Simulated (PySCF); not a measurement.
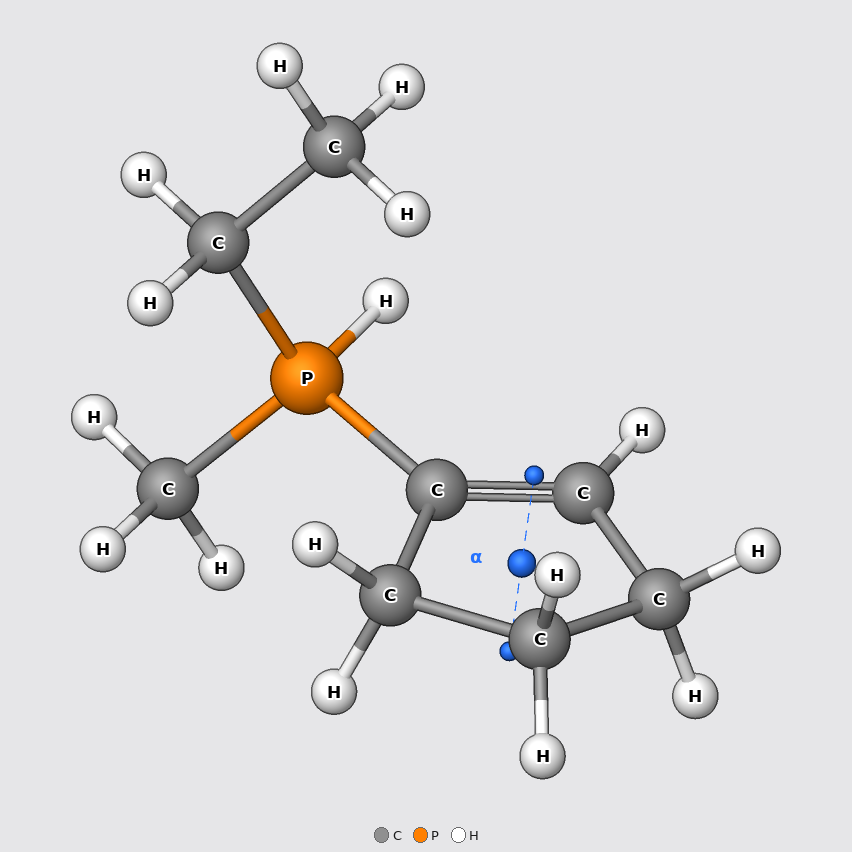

The small points mark where nucleus-independent chemical shifts (NICS) were computed: at the centre of each lettered ring and 1 Å above and below it. State: charge +1, singlet. The computed structure is the end point of a GFN2-xTB optimisation. No frequency run is at hand to confirm it as a minimum. Level of theory: GIAO PBE0/pcSseg-1 NMR shielding, non-relativistic, gas phase (PySCF 2.14.0).

Give NICS(0), NICS(1) and the out-of-plane component NICS(1)zz for each ring (means of the two sides).

```tsv
ring	members	NICS(0)	NICS(1)	NICS(1)zz
α	C5	−1.7	−2.8	−2.3
```

Values in ppm.

> What do the values say about the ring currents?

Ring α: weak, as in a non-aromatic ring. NICS is one index among several.

The geometry is semi-empirical. Around P such bond lengths and angles can be off by a tenth of an ångström or more and by several degrees, and values that hang on the shape move with them.

Timing: the PBE0/pcSseg-1 NMR shielding run behind this (25 atoms in its input) took 2.9 min on one thread (processor not recorded).
